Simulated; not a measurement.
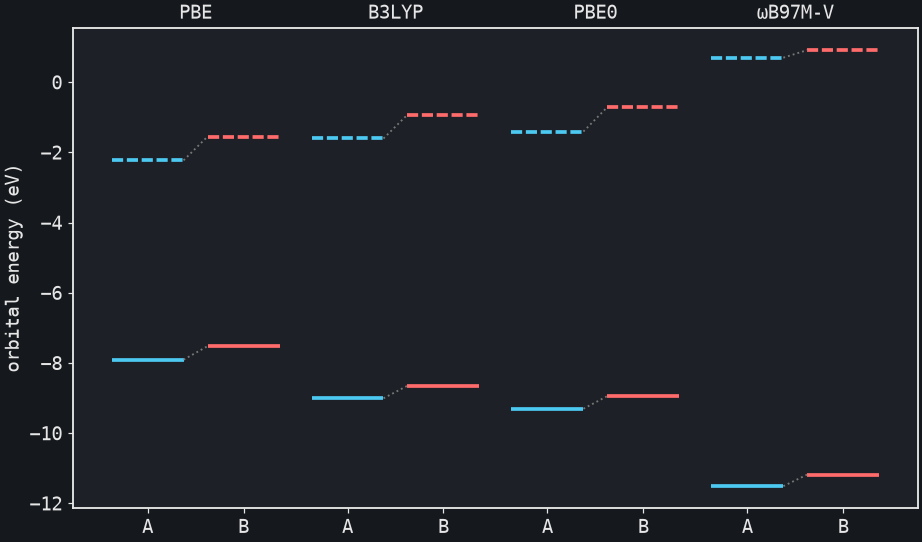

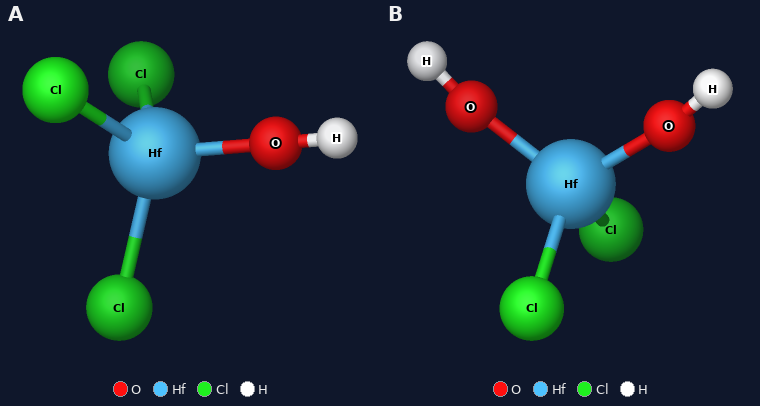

One change: A, HfHOCl₃ (SMILES [OH][Hf]([Cl])([Cl])[Cl]), becomes B, HfH₂O₂Cl₂ (SMILES [OH][Hf]([OH])([Cl])[Cl]). Cl on Hf is replaced by OH. HOMO (solid) and LUMO (dashed) computed in def2-TZVPP at PBE0-D4/def2-TZVP geometries, both minima by their frequencies, gas phase. Empty levels above zero depend strongly on the basis.

Q: What does the change do to HOMO and LUMO?

A: PBE: the HOMO rises by 0.38 eV, the LUMO rises by 0.68 eV, and the separation goes from 5.68 to 5.97 eV. B3LYP: the HOMO rises by 0.36 eV, the LUMO rises by 0.68 eV, and the separation goes from 7.40 to 7.73 eV. PBE0: the HOMO rises by 0.36 eV, the LUMO rises by 0.70 eV, and the separation goes from 7.90 to 8.24 eV. ωB97M-V: the HOMO rises by 0.33 eV, the LUMO rises by 0.22 eV, and the separation goes from 12.21 to 12.10 eV.

Q: Do the functionals agree on the effect?

A: They agree on the direction for both levels; the HOMO shift lies between 0.33 and 0.38 eV and the LUMO shift between 0.22 and 0.70 eV, while the separations themselves differ by up to 6.5 eV between functionals.

Note: core potentials past krypton; spin-orbit coupling is left out, and with Hf it can shift these values.
